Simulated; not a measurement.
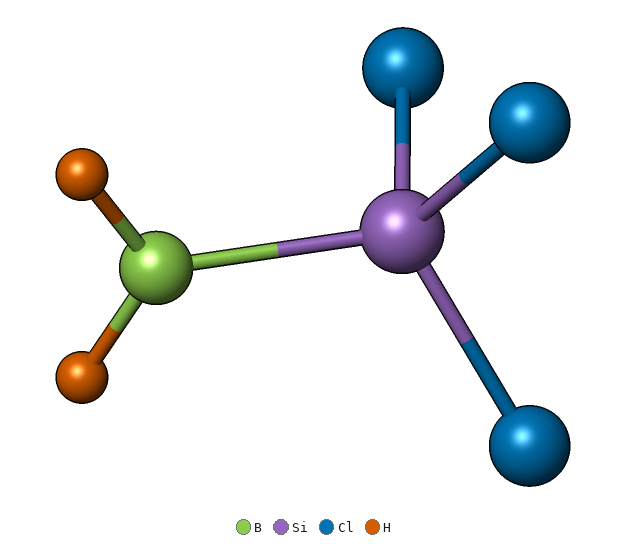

Harmonic vibrations computed with RKS PBE0-D4/def2-TZVP at a stationary point of the same level.

Is this a minimum or a saddle point?

Answer. A minimum: no imaginary frequency, and the lowest mode lies at 87 cm⁻¹.

List the wavenumbers.

Answer. 15 modes: 87, 109, 166, 180, 192, 227, 439, 566, 577, 673, 697, 902, 1155, 2610, 2712 cm⁻¹.

Run time: a run of the PBE0-D4/def2-TZVP vibrational analysis behind this (7 atoms in its input) took 64 s (wall time) on 4 threads of Intel Xeon Platinum 8581C. The host was shared, so the time is rough. The program was a development build.
